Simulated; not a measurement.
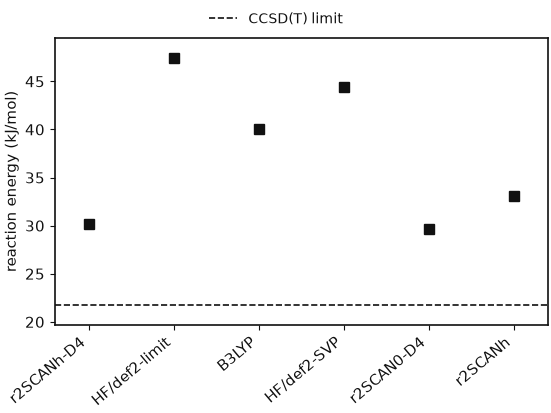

Electronic reaction energy of GaN₂H₅O ([NH2][Ga]([NH2])[OH]) + C₂H₇N (CNC) → C₂H₁₀GaN₃ (C[N](C)[Ga]([NH2])[NH2]) + H₂O (O) (SMILES in brackets) at several levels (functionals in def2-TZVPP unless a basis is named), isolated molecules at PBE0-D4 triple-zeta geometries, minima by their frequencies, no zero-point or thermal terms. The line is frozen-core CCSD(T) at the basis limit (MP2 extrapolated from triple and quadruple zeta, plus CCSD(T) less MP2 in a smaller set). No dispersion term is added to B3LYP and r2SCANh. The distance of HF/def2-SVP to the limit includes basis error.

**What do zero-point energy and temperature add?**

Zero-point change −8.2 kJ/mol; at 298.15 K and 1 bar the CCSD(T) limit plus thermal terms gives an enthalpy of reaction of 18.4 and a free energy of 18.8 kJ/mol (harmonic PBE0-D4 modes, ideal gas).

**Give the values.**

```tsv
level	kJ/mol	less CCSD(T) limit
r2SCANh-D4	30.2	8.5
HF/def2-limit	47.5	25.7
B3LYP	40.0	18.3
HF/def2-SVP	44.4	22.7
r2SCAN0-D4	29.6	7.9
r2SCANh	33.1	11.4
CCSD(T) limit	21.7	0.0
```

Caveats: no scalar relativity up to krypton; outer-core shells are correlated without core-valence functions, which makes the correlated values less sure; one conformer of each flexible molecule.
